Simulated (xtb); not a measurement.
**CH7ClSeSi2 (SMILES [SiH3]C[Se][SiH2]Cl) at GFN2-xTB**

What is the vertical singlet–triplet gap of CH7ClSeSi2 at GFN2-xTB? 

Program for the calculation: xtb 6.7.1.

16 further runs of the same task are left out: 16 set aside as unsound or not needed.

### 1 The system as given

CH7ClSeSi2: 12 atoms, total charge 0, spin state singlet. SMILES: `[SiH3]C[Se][SiH2]Cl`. The shape comes from GFN2-xTB, which is rough for such elements, and wasn't checked as a minimum. This is one conformer, not always the lowest.

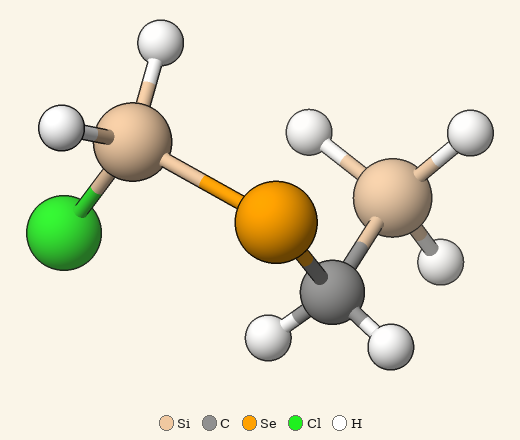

Viewed from a chosen angle; silicon light orange, carbon grey, selenium orange, chlorine green, hydrogen white.

### 2 Energy and gradient at GFN2-xTB

Input file coord:

```
$coord
     -2.040866420073      1.747373055658      2.225870607674  si
      0.280151897976      2.474898716377     -0.431840213999  c
      3.396820503537      0.411979192430     -0.306834830855  se
      1.865462041186     -3.421500326725     -1.463328321865  si
     -0.832764508600     -3.047580218445     -4.125650075283  cl
     -0.716111714927      1.942166024584      4.640751622333  h
     -4.079616346887      3.607128123947      2.036293282852  h
     -3.022201196592     -0.815964843352      1.867861993364  h
      0.944428425304      4.421411111048     -0.327111592173  h
     -0.541784479930      2.184750167202     -2.297264460663  h
      4.015308966866     -4.778399273251     -2.508611430441  h
      0.731172832140     -4.726223934950      0.689882316317  h
$end
```

Launch:

```console
$ xtb coord --grad --json --parallel 1 | tee xtb.out
```

Output:

```text
* xtb version 6.7.1
[...]
          :  # basis functions                  51          :
[...]
          :  # electrons                        32          :
[...]
          :  Hamiltonian                  GFN2-xTB          :
[...]
          :  net charge                          0          :
          :  unpaired electrons                  0          :
[...]
   *** convergence criteria satisfied after 16 iterations ***
[...]
         ::                     SUMMARY                     ::
         :::::::::::::::::::::::::::::::::::::::::::::::::::::
         :: total energy             -16.956685574377 Eh    ::
         :: gradient norm              0.000766357923 Eh/a0 ::
         :: HOMO-LUMO gap              3.570925665174 eV    ::
         ::.................................................::
         :: SCC energy               -17.065525601394 Eh    ::
         :: -> isotropic ES            0.035644605881 Eh    ::
         :: -> anisotropic ES          0.001548573845 Eh    ::
         :: -> anisotropic XC          0.003882603592 Eh    ::
         :: -> dispersion             -0.011171221330 Eh    ::
         :: repulsion energy           0.108840027017 Eh    ::
         :: add. restraining           0.000000000000 Eh    ::
         :: total charge              -0.000000000000 e     ::
         :::::::::::::::::::::::::::::::::::::::::::::::::::::
[...]
        16        2.0000           -0.3676317             -10.0038 (HOMO)
        17                         -0.2364026              -6.4328 (LUMO)
[...]
     #   Z          covCN         q      C6AA      α(0)
     1  14 si       3.690     0.456    98.324    18.994
     2   6 c        3.686    -0.115    22.906     6.851
     3  34 se       1.903    -0.346   247.628    27.420
     4  14 si       3.519     0.510    99.661    19.280
     5  17 cl       0.806    -0.236   106.517    15.788
     6   1 h        0.919    -0.073     4.718     3.397
     7   1 h        0.918    -0.089     5.194     3.565
     8   1 h        0.918    -0.086     5.085     3.527
     9   1 h        0.925     0.046     2.372     2.409
    10   1 h        0.925     0.036     2.496     2.471
    11   1 h        0.921    -0.053     4.172     3.195
    12   1 h        0.919    -0.050     4.104     3.168
[...]
     #   Z sym  total        # sym  WBO       # sym  WBO       # sym  WBO
 ---------------------------------------------------------------------------
     1  14 si   3.585 --     6 h    0.902     8 h    0.898     7 h    0.896
                             2 c    0.860
     2   6 c    3.944 --     3 se   1.043    10 h    0.972     9 h    0.969
                             1 si   0.860
     3  34 se   2.277 --     2 c    1.043     4 si   1.013
     4  14 si   3.895 --     5 cl   1.119     3 se   1.013    11 h    0.870
                            12 h    0.865
     5  17 cl   1.229 --     4 si   1.119
     6   1 h    0.995 --     1 si   0.902
     7   1 h    0.992 --     1 si   0.896
     8   1 h    0.993 --     1 si   0.898
     9   1 h    0.998 --     2 c    0.969
    10   1 h    0.999 --     2 c    0.972
[...]
molecular dipole:
                 x           y           z       tot (Debye)
 q only:       -0.541      -0.274       0.715
   full:       -0.610      -0.328       0.260       1.881
molecular quadrupole (traceless):
[...]
          | TOTAL ENERGY              -16.956685574377 Eh   |
          | GRADIENT NORM               0.000766357923 Eh/α |
          | HOMO-LUMO GAP               3.570925665174 eV   |
           -------------------------------------------------
[...]
```

Standard error:

```text
normal termination of xtb
```

Wall time 0.06 s (1 thread of Intel Xeon Platinum 8375C at 2.90GHz (Ice Lake), shared host).

### 3 The triplet, same level

Input file .CHRG:

```
0
```

Input file .UHF:

```
2
```

Input file struc.xyz:

```xyz
12
CH7ClSeSi2
Si    -1.07998000     0.92467000     1.17788000
C      0.14825000     1.30966000    -0.22852000
Se     1.79752000     0.21801000    -0.16237000
Si     0.98716000    -1.81058000    -0.77436000
Cl    -0.44068000    -1.61271000    -2.18320000
H     -0.37895000     1.02775000     2.45578000
H     -2.15884000     1.90881000     1.07756000
H     -1.59928000    -0.43179000     0.98843000
H      0.49977000     2.33971000    -0.17310000
H     -0.28670000     1.15612000    -1.21566000
H      2.12481000    -2.52862000    -1.32750000
H      0.38692000    -2.50101000     0.36507000
```

Launch:

```console
$ xtb struc.xyz --grad --json | tee out.txt
```

Output, cut to the lines that bear on the results:

```text
* xtb version 6.7.1
[...]
          :  # basis functions                  51          :
[...]
          :  # electrons                        32          :
[...]
          :  Hamiltonian                  GFN2-xTB          :
[...]
          :  net charge                          0          :
          :  unpaired electrons                  2          :
[...]
   *** convergence criteria satisfied after 18 iterations ***
[...]
         ::                     SUMMARY                     ::
         :::::::::::::::::::::::::::::::::::::::::::::::::::::
         :: total energy             -16.815634530701 Eh    ::
         :: gradient norm              0.076891743416 Eh/a0 ::
         :: HOMO-LUMO gap              1.067715025537 eV    ::
         ::.................................................::
         :: SCC energy               -16.924474557722 Eh    ::
         :: -> isotropic ES            0.029288857071 Eh    ::
         :: -> anisotropic ES          0.001089373233 Eh    ::
         :: -> anisotropic XC          0.002246548843 Eh    ::
         :: -> dispersion             -0.011264366118 Eh    ::
         :: repulsion energy           0.108840027021 Eh    ::
         :: add. restraining           0.000000000000 Eh    ::
         :: total charge              -0.000000000078 e     ::
         :::::::::::::::::::::::::::::::::::::::::::::::::::::
[...]
        17        1.0000           -0.2370925              -6.4516 (HOMO)
        18                         -0.1978547              -5.3839 (LUMO)
[...]
molecular dipole:
                 x           y           z       tot (Debye)
 q only:       -0.064      -0.180       0.721
   full:       -0.249      -0.036       0.245       0.892
molecular quadrupole (traceless):
[...]
          | TOTAL ENERGY              -16.815634530701 Eh   |
          | GRADIENT NORM               0.076891743416 Eh/α |
          | HOMO-LUMO GAP               1.067715025537 eV   |
           -------------------------------------------------
[...]
```

Standard error:

```text
normal termination of xtb
```

Run time: 0.059 s. Hardware: 1 thread of Intel Xeon Platinum 8375C at 2.90GHz (Ice Lake), shared host.

### 4 Results

At GFN2-xTB:

| quantity | value |
| --- | --- |
| singlet: total energy | -16.95669 Eh |
| singlet: dipole moment | 1.88 D |
| singlet: HOMO energy | -10.00 eV |
| singlet: LUMO energy | -6.43 eV |
| singlet: HOMO–LUMO gap | 3.57 eV |
| singlet: dispersion energy | -29.33 kJ/mol |
| singlet: largest force on an atom | 0.027 eV/Å |
| singlet: mean polarisability (D4 model) | 110.1 bohr³ |
| triplet: total energy | -16.81563 Eh |
| triplet: dipole moment | 0.89 D |
| triplet: HOMO energy (partly filled) | -6.45 eV |
| triplet: LUMO energy | -5.38 eV |
| triplet: dispersion energy | -29.57 kJ/mol |
| triplet: largest force on an atom | 3.229 eV/Å |
| triplet: mean polarisability (D4 model) | 110.3 bohr³ |
| vertical energy of the triplet above the singlet | 3.838 eV |

**Reading.** The method runs without spin polarisation, so open shells lack the exchange term that lowers high spin: such gaps come out too high and can have the wrong sign. At this shape the triplet lies 3.84 eV (370 kJ/mol) above the singlet.
